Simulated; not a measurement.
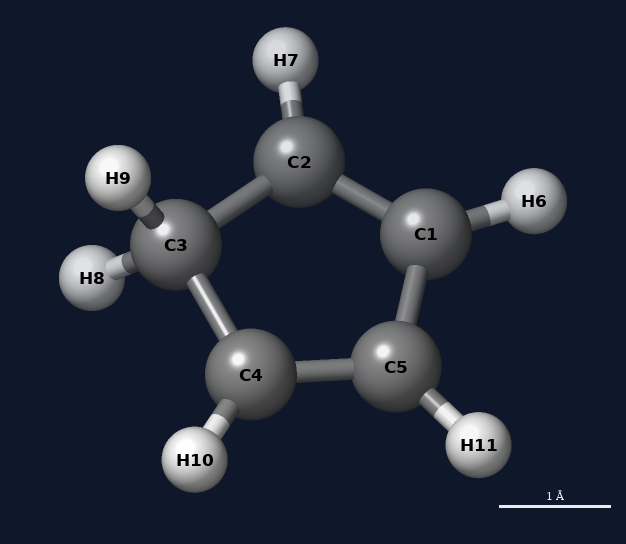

Simulated data, not a measurement (program: the program).

Numbered structure. State: charge +1, doublet. Geometry: the geometry of the neutral molecule.

Estimate the angles C2–C3–C4, C2–C3–H8, C1–C2–C3, C3–C2–H7, C1–C2–H7, C2–C1–C5, C5–C1–H6, C2–C1–H6.

| angle | degrees |
| --- | --- |
| C2–C3–C4 | 103.4 |
| C2–C3–H8 | 112.0 |
| C1–C2–C3 | 109.1 |
| C3–C2–H7 | 124.1 |
| C1–C2–H7 | 126.8 |
| C2–C1–C5 | 109.2 |
| C5–C1–H6 | 124.7 |
| C2–C1–H6 | 126.1 |

The PBE-D4/def2-TZVPP run behind this (11 atoms in its input) took 6.5 s of wall time on 2 threads (processor not recorded). The program was a development build.
